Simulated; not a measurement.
## Slab bands of antimonene, 6 layers

Wanted: the bands of antimonene, 6 layers, and its levels against the vacuum.

Method: plane-wave DFT, LDA, built-in PAW, in the first sound run; inputs show where later runs differ.

## (1) Starting point

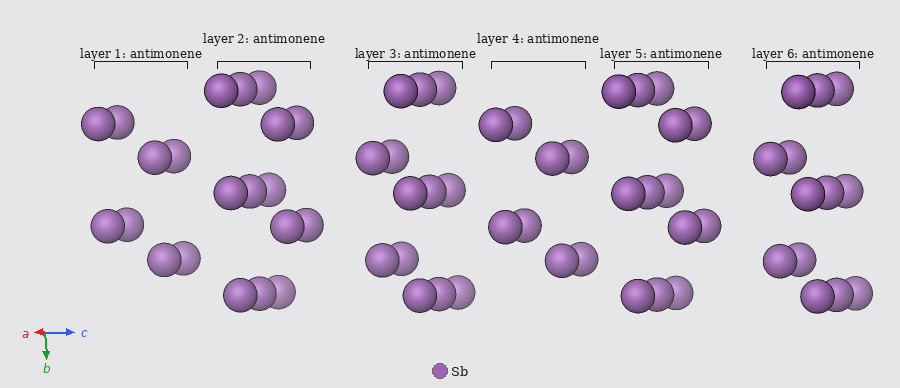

The starting structure, seen from the side, with the c axis across the page (antimony purple). 2×2×1 cells are drawn. Some periodic images of atoms are drawn too.

The cell holds 12 atoms: 12 Sb. Cell: a = 4.120 Å, b = 4.120 Å, c = 42.900 Å, α = 90.0°, β = 90.0°, γ = 120.0°. Regions: layer 1: antimonene, 2 atoms (2 Sb); layer 2: antimonene, 2 atoms (2 Sb); layer 3: antimonene, 2 atoms (2 Sb); layer 4: antimonene, 2 atoms (2 Sb); layer 5: antimonene, 2 atoms (2 Sb); layer 6: antimonene, 2 atoms (2 Sb). Vacuum lies along c.

Coordinates:

```cif
data_structure
_symmetry_space_group_name_H-M 'P 1'
_symmetry_Int_Tables_number 1
_cell_length_a 4.1200
_cell_length_b 4.1200
_cell_length_c 42.9000
_cell_angle_alpha 90.000
_cell_angle_beta 90.000
_cell_angle_gamma 120.000
_cell_volume 630.64
loop_
_atom_site_label
_atom_site_type_symbol
_atom_site_fract_x
_atom_site_fract_y
_atom_site_fract_z
_atom_site_occupancy
Sb1 Sb 0.66667 0.33333 0.20979 1
Sb2 Sb 0.33333 0.66667 0.24825 1
Sb3 Sb 0.00000 0.00000 0.31818 1
Sb4 Sb 0.66667 0.33333 0.35664 1
Sb5 Sb 0.33333 0.66667 0.42657 1
Sb6 Sb 0.00000 0.00000 0.46503 1
Sb7 Sb 0.66667 0.33333 0.53497 1
Sb8 Sb 0.33333 0.66667 0.57343 1
Sb9 Sb 0.00000 0.00000 0.64336 1
Sb10 Sb 0.66667 0.33333 0.68182 1
Sb11 Sb 0.33333 0.66667 0.75175 1
Sb12 Sb 0.00000 0.00000 0.79021 1
```

## (2) Relaxing the slab

The structure is relaxed first, because levels and dipoles at a surface follow the positions of the outer atoms.

input.yaml reads:

```yaml
crystal:
  lattice:
    - [4.12, 0.0, 0.0]
    - [-2.06, 3.5680246636, 0.0]
    - [0.0, 0.0, 42.9]
  atoms:
    - { symbol: Sb, position: [0.6666666667, 0.3333333333, 0.2097902098] }
    - { symbol: Sb, position: [0.3333333333, 0.6666666667, 0.2482517483] }
    - { symbol: Sb, position: [0.0, 0.0, 0.3181818182] }
    - { symbol: Sb, position: [0.6666666667, 0.3333333333, 0.3566433566] }
    - { symbol: Sb, position: [0.3333333333, 0.6666666667, 0.4265734266] }
    - { symbol: Sb, position: [0.0, 0.0, 0.465034965] }
    - { symbol: Sb, position: [0.6666666667, 0.3333333333, 0.534965035] }
    - { symbol: Sb, position: [0.3333333333, 0.6666666667, 0.5734265734] }
    - { symbol: Sb, position: [0.0, 0.0, 0.6433566434] }
    - { symbol: Sb, position: [0.6666666667, 0.3333333333, 0.6818181818] }
    - { symbol: Sb, position: [0.3333333333, 0.6666666667, 0.7517482517] }
    - { symbol: Sb, position: [0.0, 0.0, 0.7902097902] }
kpoints:
  mp_grid: { grid: [12, 12, 1] }
hamiltonian:
  xc: lda
scf:
  occupations: { method: fermi_dirac, width: 0.1 }
  convergence: { dr2_threshold: 1.0e-08 }
efield:
  axis: 3
  dipole_correction: true
  ramp_position: 0.97
  ramp_width: 0.06
relax:
  f_tol: 0.01
  max_steps: 60
output:
  write_potential: true
  write_density: true
  volumetric_format: npy
```

Command:

```sh
$ dft run input.yaml --threads 4 --pin off --max-ram 12288MiB --backend cpu --events-out ev --progress --plain --runs-dir out
```

Numbers of over 12 decimals in the logs are rounded to 6 here.

What it wrote:

```text
Engine: dft, aarch64-unknown-linux-gnu
Pseudopotentials: kind: paw
Pseudopotential: Sb, paw, valence charge 15, recommended cutoff 420 eV (normal), Sb.paw
Functional definition: SPW92
  exchange = slater_x
  correlation = pw_c
Crystal: 12 atoms, lattice volume = 630.641 Å³
Basis set: ecut = 420 eV, 12203 PW (Γ)
Bands: 108, of which v1, the nominal top of the filled ones, is band 90 counted from 1 (89 counted from 0)
Symmetry: 6 space group operations
k-points: 19 of 144 (time reversal used)
Non-local potential: Sb, projectors of the file, l = 0: 2, l = 1: 2, l = 2: 2, l = 3: 2
PAW form: soft (Blöchl's): semilocal exchange-correlation on the pseudo side does not see the compensation charge
PAW frozen core: Sb, regenerated for the run's functional, and the local potential with it (the file was generated under x = pbe(κ = 0.804, μ = 0.219515), c = pbe(β = 0.066725))
PAW one-centre angular grid: Sb, 590 points (default); XC on 64 Gauss nodes
Initial density: superposition of atomic densities (neutral atoms: chi_scale 0, normalization atom), corrected by the library's trained network
Initial wavefunctions: pseudopotential atomic-orbital guess
Functional: x = slater, c = lda
SCF iter   1: F=—  HF=-76028.161545 eV  |F-HF|=—  |Δ(HF+E_count)|=         —  Δρ=4.89e-3  dr2=6.66e-2  ethr=1.77e-3  p=0.000 e·Å  D=2.10e-13 V/Å  ΔV_dip=-0.00 eV  dr2_dipole=5.98e-9  V_vac-E_F(+/−)=4.47/4.47 eV  ⟨swp⟩=8.3  Hψ=8559  notcnv=0
efield: sawtooth ramp at fractional position 0.9700 (set: `efield.ramp_position`, or a place that a band, a saddle search or an elastic batch's reference lends), width 0.0600; the density the first Hamiltonian is built on has a dipole p = 0.000 e·Å; the dipole correction subtracts the counter field D = 2.10e-13 V/Å, which shifts the + side's vacuum level by -0.00 eV against the − side's; the planar-averaged density in the ramp window peaks in size at 9.1e-6 e/Å³
preconditioner: auto → LDOS  [metal: Δε(μ)=0.057 eV  Ē_g=7.420 eV  σ=0.100 eV  W_gap=0.14  n_scr=144 (ndim 8)  ℏωp=11.5 eV  f_vac=0.345  D(μ)=2.77/eV (n_scr^D=12)  β→1.0]
SCF iter   2: F=—  HF=-76028.148095 eV  |F-HF|=—  |Δ(HF+E_count)|=   1.34e-2  Δρ=1.59e-3  dr2=2.72e-2  ethr=3.70e-5  p=-0.000 e·Å  D=-1.24e-5 V/Å  ΔV_dip=0.00 eV  dr2_dipole=1.14e-7  V_vac-E_F(+/−)=4.25/4.25 eV  ⟨swp⟩=2.0  Hψ=4156  notcnv=0  defer=1
SCF iter   3: F=—  HF=-76028.142261 eV  |F-HF|=—  |Δ(HF+E_count)|=   5.83e-3  Δρ=6.12e-4  dr2=1.83e-2  ethr=1.51e-5  p=0.000 e·Å  D=7.80e-6 V/Å  ΔV_dip=-0.00 eV  dr2_dipole=6.25e-8  V_vac-E_F(+/−)=4.35/4.35 eV  ⟨swp⟩=2.0  Hψ=3786  notcnv=0  defer=1
SCF iter   4: F=—  HF=-76028.140258 eV  |F-HF|=—  |Δ(HF+E_count)|=   2.00e-3  Δρ=2.39e-4  dr2=5.25e-4  ethr=1.02e-5  p=0.000 e·Å  D=6.29e-7 V/Å  ΔV_dip=-0.00 eV  dr2_dipole=4.56e-9  V_vac-E_F(+/−)=4.31/4.31 eV  ⟨swp⟩=2.0  Hψ=2186  notcnv=0  defer=1
SCF iter   5: F=—  HF=-76028.140073 eV  |F-HF|=—  |Δ(HF+E_count)|=   1.84e-4  Δρ=5.18e-5  dr2=2.31e-5  ethr=2.92e-7  p=0.000 e·Å  D=7.97e-8 V/Å  ΔV_dip=-0.00 eV  dr2_dipole=3.51e-10  V_vac-E_F(+/−)=4.31/4.31 eV  ⟨swp⟩=2.0  Hψ=3653  notcnv=0  defer=1
SCF iter   6: F=—  HF=-76028.140053 eV  |F-HF|=—  |Δ(HF+E_count)|=   2.02e-5  Δρ=1.31e-5  dr2=2.56e-6  ethr=1.28e-8  p=-0.000 e·Å  D=-4.17e-8 V/Å  ΔV_dip=0.00 eV  dr2_dipole=5.22e-11  V_vac-E_F(+/−)=4.31/4.31 eV  ⟨swp⟩=2.0  Hψ=3793  notcnv=0  defer=1
SCF iter   7: F=—  HF=-76028.140203 eV  |F-HF|=—  |Δ(HF+E_count)|=   1.50e-4  Δρ=1.83e-6  dr2=3.57e-8  ethr=1.42e-9  p=0.000 e·Å  D=3.16e-8 V/Å  ΔV_dip=-0.00 eV  dr2_dipole=6.95e-12  V_vac-E_F(+/−)=4.31/4.31 eV  ⟨swp⟩=2.0  Hψ=3652  notcnv=0  defer=1
SCF iter   8: F=-76028.140203 eV  HF=-76028.140203 eV  |F-HF|=3.70e-9  |Δ(HF+E_count)|=   1.62e-9  Δρ=5.28e-7  dr2=4.96e-9  ethr=5.56e-12  p=-0.000 e·Å  D=-2.01e-8 V/Å  ΔV_dip=0.00 eV  dr2_dipole=9.12e-13  V_vac-E_F(+/−)=4.31/4.31 eV  ⟨swp⟩=9.3  Hψ=12660  notcnv=0
SCF 1 converged in 8 iterations: F = -76028.140203 eV  dr2 = 4.96e-9
  greatest PAW one-centre occupation: 0.998 electrons in one spin orbital (limit 2), on the Sb atom at site 1 (counted from 0), in its partial waves of l = 2
relax step   1: F+E_penalty+E_count = -76028.14020253 eV  Δ(F+E_penalty+E_count) = +0.000e0 eV  max|allowed force component| = 6.241e-1 eV/Å  Δτ_max = 0.0000 Å  (8 SCF iters, accepted)
Initial density: handed on by an earlier stage of this run
Initial wavefunctions: those handed on with the density
iter 1 solved again at ethr=4.34e-5 eV; its pass at ethr=3.10e-3 eV (dr2=7.82e-2 eV) is discarded
SCF iter   1: F=—  HF=-76028.192117 eV  |F-HF|=—  |Δ(HF+E_count)|=         —  Δρ=3.43e-3  dr2=7.79e-2  ethr=4.34e-5  p=-0.000 e·Å  D=-2.01e-8 V/Å  ΔV_dip=0.00 eV  dr2_dipole=1.18e-12  V_vac-E_F(+/−)=4.17/4.17 eV  ⟨swp⟩=2.1  Hψ=7342  notcnv=0  defer=8
efield: sawtooth ramp at fractional position 0.9700 (set: `efield.ramp_position`, or a place that a band, a saddle search or an elastic batch's reference lends), width 0.0600; the density the first Hamiltonian is built on has a dipole p = -0.000 e·Å; the dipole correction subtracts the counter field D = -2.01e-8 V/Å, which shifts the + side's vacuum level by +0.00 eV against the − side's; the planar-averaged density in the ramp window peaks in size at 1.2e-7 e/Å³
preconditioner: auto → LDOS  [metal: Δε(μ)=0.092 eV  Ē_g=7.637 eV  σ=0.100 eV  W_gap=0.22  n_scr=144 (ndim 8)  ℏωp=11.5 eV  f_vac=0.354  D(μ)=2.25/eV (n_scr^D=10)  β→1.0]
SCF iter   2: F=—  HF=-76028.182437 eV  |F-HF|=—  |Δ(HF+E_count)|=   9.68e-3  Δρ=1.91e-3  dr2=4.47e-2  ethr=4.33e-5  p=0.000 e·Å  D=3.78e-8 V/Å  ΔV_dip=-0.00 eV  dr2_dipole=4.02e-14  V_vac-E_F(+/−)=4.28/4.28 eV  ⟨swp⟩=2.2  Hψ=4090  notcnv=0  defer=8
SCF iter   3: F=—  HF=-76028.168893 eV  |F-HF|=—  |Δ(HF+E_count)|=   1.35e-2  Δρ=5.22e-4  dr2=4.55e-3  ethr=2.48e-5  p=0.000 e·Å  D=8.28e-8 V/Å  ΔV_dip=-0.00 eV  dr2_dipole=1.33e-11  V_vac-E_F(+/−)=4.28/4.28 eV  ⟨swp⟩=2.0  Hψ=3757  notcnv=0  defer=8
SCF iter   4: F=—  HF=-76028.167967 eV  |F-HF|=—  |Δ(HF+E_count)|=   9.26e-4  Δρ=1.56e-4  dr2=6.78e-4  ethr=2.53e-6  p=-0.000 e·Å  D=-3.86e-8 V/Å  ΔV_dip=0.00 eV  dr2_dipole=5.45e-13  V_vac-E_F(+/−)=4.27/4.27 eV  ⟨swp⟩=2.0  Hψ=3394  notcnv=0  defer=8
SCF iter   5: F=—  HF=-76028.167849 eV  |F-HF|=—  |Δ(HF+E_count)|=   1.18e-4  Δρ=3.18e-5  dr2=6.27e-6  ethr=3.76e-7  p=0.000 e·Å  D=2.22e-8 V/Å  ΔV_dip=-0.00 eV  dr2_dipole=4.11e-13  V_vac-E_F(+/−)=4.28/4.28 eV  ⟨swp⟩=2.1  Hψ=3030  notcnv=0  defer=8
[...]
relax step  11: F+E_penalty+E_count = -76028.94280389 eV  Δ(F+E_penalty+E_count) = -4.678e-2 eV  max|allowed force component| = 6.883e-2 eV/Å  Δτ_max = 0.0951 Å  (8 SCF iters, accepted)
relax step  12: F+E_penalty+E_count = -76028.97907550 eV  Δ(F+E_penalty+E_count) = -3.627e-2 eV  max|allowed force component| = 6.395e-2 eV/Å  Δτ_max = 0.0975 Å  (8 SCF iters, accepted)
relax step  13: F+E_penalty+E_count = -76029.01773776 eV  Δ(F+E_penalty+E_count) = -3.866e-2 eV  max|allowed force component| = 8.379e-2 eV/Å  Δτ_max = 0.1459 Å  (8 SCF iters, accepted)
relax step  14: F+E_penalty+E_count = -76029.04211245 eV  Δ(F+E_penalty+E_count) = -2.437e-2 eV  max|allowed force component| = 6.130e-2 eV/Å  Δτ_max = 0.2000 Å  (8 SCF iters, accepted)
relax step  15: F+E_penalty+E_count = -76029.04354076 eV  Δ(F+E_penalty+E_count) = -1.428e-3 eV  max|allowed force component| = 4.769e-2 eV/Å  Δτ_max = 0.0560 Å  (7 SCF iters, accepted)
SCF iter   1: F=—  HF=-76029.044071 eV  |F-HF|=—  |Δ(HF+E_count)|=         —  Δρ=2.09e-4  dr2=4.93e-4  ethr=9.30e-7  p=-0.000 e·Å  D=-9.59e-10 V/Å  ΔV_dip=0.00 eV  dr2_dipole=6.21e-13  V_vac-E_F(+/−)=4.32/4.32 eV  ⟨swp⟩=3.0  Hψ=5254  notcnv=0  defer=40
efield: sawtooth ramp at fractional position 0.9700 (set: `efield.ramp_position`, or a place that a band, a saddle search or an elastic batch's reference lends), width 0.0600; the density the first Hamiltonian is built on has a dipole p = -0.000 e·Å; the dipole correction subtracts the counter field D = -9.59e-10 V/Å, which shifts the + side's vacuum level by +0.00 eV against the − side's; the planar-averaged density in the ramp window peaks in size at 1.7e-8 e/Å³
preconditioner: auto → LDOS  [metal: Δε(μ)=0.035 eV  Ē_g=8.038 eV  σ=0.100 eV  W_gap=0.09  n_scr=144 (ndim 8)  ℏωp=11.5 eV  f_vac=0.437  D(μ)=3.03/eV (n_scr^D=12)  β→1.0]
SCF iter   2: F=—  HF=-76029.044031 eV  |F-HF|=—  |Δ(HF+E_count)|=   3.95e-5  Δρ=7.82e-5  dr2=1.15e-4  ethr=2.74e-7  p=-0.000 e·Å  D=-1.57e-8 V/Å  ΔV_dip=0.00 eV  dr2_dipole=1.73e-13  V_vac-E_F(+/−)=4.32/4.32 eV  ⟨swp⟩=2.6  Hψ=4024  notcnv=0  defer=40
SCF iter   3: F=—  HF=-76029.044015 eV  |F-HF|=—  |Δ(HF+E_count)|=   1.64e-5  Δρ=3.08e-5  dr2=1.20e-5  ethr=6.37e-8  p=0.000 e·Å  D=7.71e-9 V/Å  ΔV_dip=-0.00 eV  dr2_dipole=3.77e-13  V_vac-E_F(+/−)=4.32/4.32 eV  ⟨swp⟩=2.0  Hψ=3718  notcnv=0  defer=40
SCF iter   4: F=—  HF=-76029.044159 eV  |F-HF|=—  |Δ(HF+E_count)|=   1.44e-4  Δρ=4.40e-6  dr2=3.19e-7  ethr=6.68e-9  p=-0.000 e·Å  D=-9.35e-9 V/Å  ΔV_dip=0.00 eV  dr2_dipole=3.50e-13  V_vac-E_F(+/−)=4.32/4.32 eV  ⟨swp⟩=2.0  Hψ=3739  notcnv=0  defer=40
SCF iter   5: F=—  HF=-76029.044159 eV  |F-HF|=—  |Δ(HF+E_count)|=   7.31e-9  Δρ=1.29e-6  dr2=3.02e-8  ethr=1.77e-10  p=0.000 e·Å  D=3.06e-10 V/Å  ΔV_dip=-0.00 eV  dr2_dipole=3.21e-13  V_vac-E_F(+/−)=4.32/4.32 eV  ⟨swp⟩=2.1  Hψ=3697  notcnv=0  defer=40
SCF iter   6: F=-76029.044159 eV  HF=-76029.044159 eV  |F-HF|=4.37e-10  |Δ(HF+E_count)|=    0.00e0  Δρ=3.59e-7  dr2=1.34e-9  ethr=5.56e-12  p=0.000 e·Å  D=9.54e-10 V/Å  ΔV_dip=-0.00 eV  dr2_dipole=2.44e-14  V_vac-E_F(+/−)=4.32/4.32 eV  ⟨swp⟩=9.6  Hψ=12607  notcnv=0
SCF 16 converged in 6 iterations: F = -76029.044159 eV  dr2 = 1.34e-9
  greatest PAW one-centre occupation: 0.998 electrons in one spin orbital (limit 2), on the Sb atom at site 3 (counted from 0), in its partial waves of l = 2
relax step  16: F+E_penalty+E_count = -76029.04415920 eV  Δ(F+E_penalty+E_count) = -6.184e-4 eV  max|allowed force component| = 7.121e-3 eV/Å  Δτ_max = 0.0094 Å  (6 SCF iters, accepted)
NSCF: frozen V_eff on 19 k-points
the band table was solved once a step of the walk had ended and its energy, with any forces and stress, was formed, with the checks that follow a solve (9457 applications of the Hamiltonian). They found nothing against the state; the energy, forces and stress were not computed again (output.eigenvalues in the input reference)
WARN: The output density's exchange-correlation potential varies sharply where the density is thin. Do not read a vacuum level from v_tot or v_xc, or from such a field of the output density. On a cell that repeats whose density bears no net charge and no dipole along the vacuum's axis use v_es (v_loc + v_h of the components); under efield.dipole_correction with no amplitude use v_es + v_field, which holds any externa [...]
SCF converged after 6 iterations
Free energy (F): -76029.044159 eV
Harris-Foulkes:  -76029.044159 eV  (|F-HF|=4.37e-10)
Internal energy: -76028.942013 eV  (E = F + TS)
E sigma→0 (E₀):  -76028.993086 eV
Entropy (-TS):   -0.102146 eV (-8.512 meV/atom)
Fermi energy:    3.782312 eV
Dipole field:    D = -0.000000 V/Å  (p = -0.000000 e·Å, saw-weighted, corrected)
Work function:   Φ+ = 4.3197 eV   Φ− = 4.3197 eV
Levels:          The Fermi level and band energies are counted from a zero that moves with the ramp; work functions are not
--- Per-component energies (eV) ---
  E_band       = -3156.403425
  E_kinetic    = 2509.377422
  E_local      = -325157.293519  (includes V_loc(G=0)·N_el)
  E_nonlocal   = 4397.765517
  E_hartree    = 161105.577588
  E_xc         = -1659.171923
  E_vxc        = -1174.003876  (∫ρ·V_xc dr)
  E_paw        = -53119.403373  (= ΣΔE_a)
  E_vpaw       = -5943.391087  (= ΣTr[D̂ρ^β])
  E_aug_tail   = -0.000025  (compensation charges beyond the density's cutoff)
  E_efield     = 0.000000  (sawtooth field / dipole correction)
  E_vefield    = 0.000000  (∫n·V_field dr)
  E_ewald      = 135887.500417
  E_core_change = 6.705882  (= ΣΔE_core)
  E_smearing   = -0.102146  (= −TS)
  E_closure    = 0.000000  (closes the sum)
  Σ components = -76029.044159   (vs F -76029.044159, Δ=0.00e0)
--- Forces (eV/Å), atoms counted from 1 ---
  atom   1  Sb     0.00000000    -0.00000000    -0.00499468
  atom   2  Sb     0.00000000    -0.00000000     0.00448799
  atom   3  Sb    -0.00000000     0.00000000    -0.00399134
  atom   4  Sb     0.00000000    -0.00000000     0.00131771
  atom   5  Sb    -0.00000000     0.00000000     0.00548971
  atom   6  Sb     0.00000000    -0.00000000    -0.00712105
  atom   7  Sb    -0.00000000     0.00000000     0.00711932
  atom   8  Sb     0.00000000    -0.00000000    -0.00548777
  atom   9  Sb    -0.00000000     0.00000000    -0.00131385
  atom  10  Sb     0.00000000    -0.00000000     0.00398773
  atom  11  Sb    -0.00000000     0.00000000    -0.00448938
  atom  12  Sb    -0.00000000     0.00000000     0.00499561
  max |Σ_I F_I| component: 8.40e-9 eV/Å
--- Band table (eV; the first three rows and the last of 19) ---
  k-point 0: bands = [... 86 lower, 2.8940, 3.3469, 3.8044, 4.0747, 4.1362, 4.3560, 4.3560, 4.7476, ... 14 higher]
  k-point 1: bands = [... 86 lower, 3.3509, 3.5340, 3.8083, 4.1142, 4.4086, 4.5032, 4.7455, 4.8991, ... 14 higher]
  k-point 2: bands = [... 86 lower, 2.8216, 2.9240, 3.3068, 3.8624, 4.4101, 4.7133, 4.8748, 5.0792, ... 14 higher]
  k-point 18: bands = [... 86 lower, 1.4352, 2.0441, 2.0441, 2.0954, 4.2388, 4.2388, 4.4051, 5.1531, ... 14 higher]
--- Relaxed structure (16 steps of the walk, 15 accepted, 0 SCFs on fresh bases) ---
  F+E_penalty+E_count = -76029.04415920 eV   max|allowed force component| = 7.121e-3 eV/Å
  atoms:
    - { symbol: Sb, position: [0.666667, 0.333333, 0.256762] }
    - { symbol: Sb, position: [0.333333, 0.666667, 0.293662] }
    - { symbol: Sb, position: [-2.209934652249797e-17, 0, 0.346857] }
    - { symbol: Sb, position: [0.666667, 0.333333, 0.384087] }
    - { symbol: Sb, position: [0.333333, 0.666667, 0.436492] }
    - { symbol: Sb, position: [-6.939663904772194e-18, 0, 0.474039] }
    - { symbol: Sb, position: [0.666667, 0.333333, 0.525961] }
    - { symbol: Sb, position: [0.333333, 0.666667, 0.563508] }
    - { symbol: Sb, position: [2.1150594857453318e-17, 0, 0.615913] }
    - { symbol: Sb, position: [0.666667, 0.333333, 0.653143] }
    - { symbol: Sb, position: [0.333333, 0.666667, 0.706338] }
    - { symbol: Sb, position: [3.620057201930531e-17, 0, 0.743238] }
```

Run time: 9.9 min. Hardware: 4 threads of Arm Neoverse V1, shared host; peak memory 2 GiB.

[end of part 1 of 3]

[Logs are printed without paths, hosts, clocks, repeated set-up lines and the standing remarks that a program may print on its own settings, such as how far it seeks lower states.]

[Hosts, paths, dates, database ids (printed as entryN), source tags and the programs' standing remarks are cut or masked in the printed files.]

[Maps of the electrostatic potential energy from the program leave out the sawtooth potential of an applied field or a dipole correction, so their vacuum need not be flat; planar profiles and work functions include it.]
